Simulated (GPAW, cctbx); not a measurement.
# Spherical atoms fitted to a bonded crystal: SnP

SnP in the cubic space group Fm3̄m, a = 5.581 Å. X-ray intensities were simulated from a density by PBE in GPAW (a 450 eV cutoff and 7 × 7 × 7 k-points), with known thermal motion and noise (60,000 counts for the strongest reflection, and 1 % on top), and then refined in cctbx with spherical atoms, as is usual. The goodness of fit tells how far the misfit exceeds the noise, for three ranges of the data; d is the spacing of the reflecting planes.

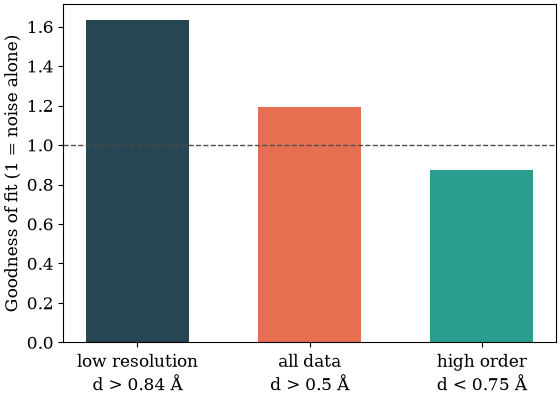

With the low-resolution data alone the goodness of fit is 1.6, with the high-order data 0.9. The shared and shifted outer electrons show at low angles; at high angles the cores do nearly all of the scattering, and they stay spherical. In all three fits the displacement parameters stay within 5 % or three standard uncertainties of the true ones.

The run says nothing on whether this crystal structure is the stable one.

Measured cost of the runs behind these results (SnP), on shared hosts:

| program | run | level | atoms | k-mesh | cutoff | hardware | runs | wall time |
| --- | --- | --- | --- | --- | --- | --- | --- | --- |
| GPAW | SCF and density | PBE | 2 | 7×7×7 | 450 eV | 4 MPI ranks of AMD EPYC 7B13 (Zen 3) | 1 | 5.8 s |
| cctbx | simulated reflections | – | – | – | – | 1 thread of AMD EPYC 7B13 (Zen 3) | 1 | 0.26 s |
| cctbx | refinement | – | – | – | – | 1 thread of AMD EPYC 7B13 (Zen 3) | 3 | 0.35 to 0.38 s each |

Each time is that of one step. Some steps read the files of earlier runs, which need not all be listed here.
